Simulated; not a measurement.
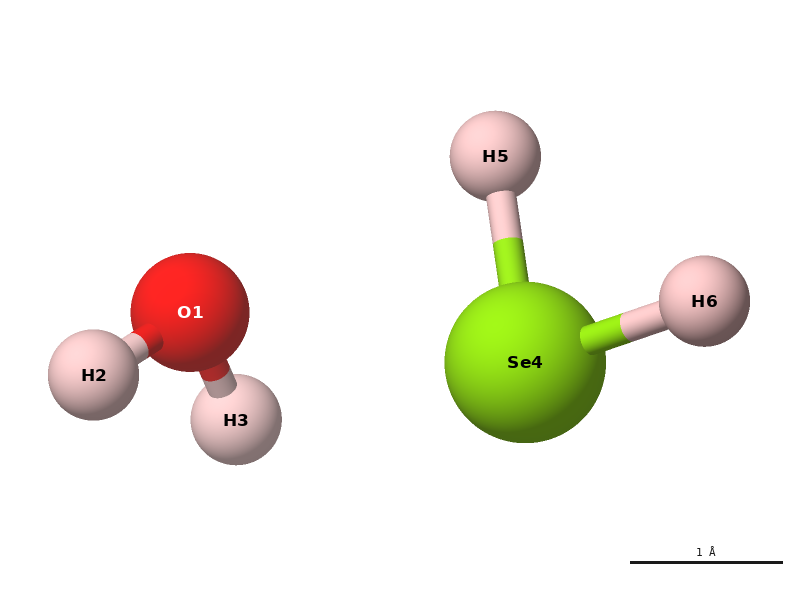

The picture comes from a calculation with the program.

Geometry: a pair of rigid molecules at a changed separation.

Describe the coordination of atom 4.

Answer. Se4 has 2 neighbours (H5 at 1.46, H6 at 1.47 Å); the arrangement is bent.

What is the geometry at O1?

Answer. O1 has 2 neighbours (H2 at 0.96, H3 at 0.96 Å); the arrangement is bent.

Time and hardware: the PBE-D4/def2-TZVPPD run behind this (6 atoms in its input) took 1.6 s of wall time on 2 threads of Arm Neoverse V1. The host was shared with other jobs. The program was a development build.
